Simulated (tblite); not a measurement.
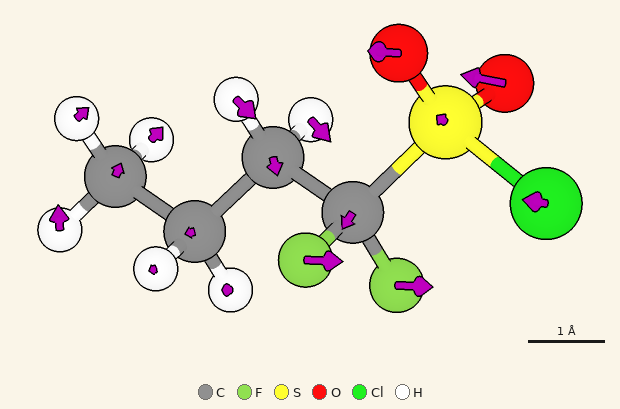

A relaxation of C₄H₇ClF₂O₂S. The starting structure is drawn; purple arrows show the displacements, magnified 5 times. The two geometries are superimposed by the best rigid fit.

A ball-and-stick model, seen at a tilt.

All numbers below come from GFN2-xTB geometry optimisation, gas phase (tblite). 

> What happened in the run?

The largest moves after the best rigid fit, 0.13 Å, are those of O atoms. Largest moves by element: O 0.13 Å, F 0.12 Å, H 0.09 Å, Cl 0.08 Å, C 0.06 Å, S 0.04 Å. Among the contacts that change: C–S 1.820 → 1.863 Å, C–C 1.541 → 1.499 Å, Cl–S 2.052 → 2.014 Å, O–S 1.459 → 1.424 Å. Among the angles between lasting bonds that change: F–C–S 111.3° → 105.9°, C–C–F 109.4° → 114.7°, O–S–Cl 104.3° → 108.4°. Over 40 geometry steps the energy falls by 0.250 eV. Cost: 0.6 s on 1 thread of Arm Neoverse N1, on a shared host.
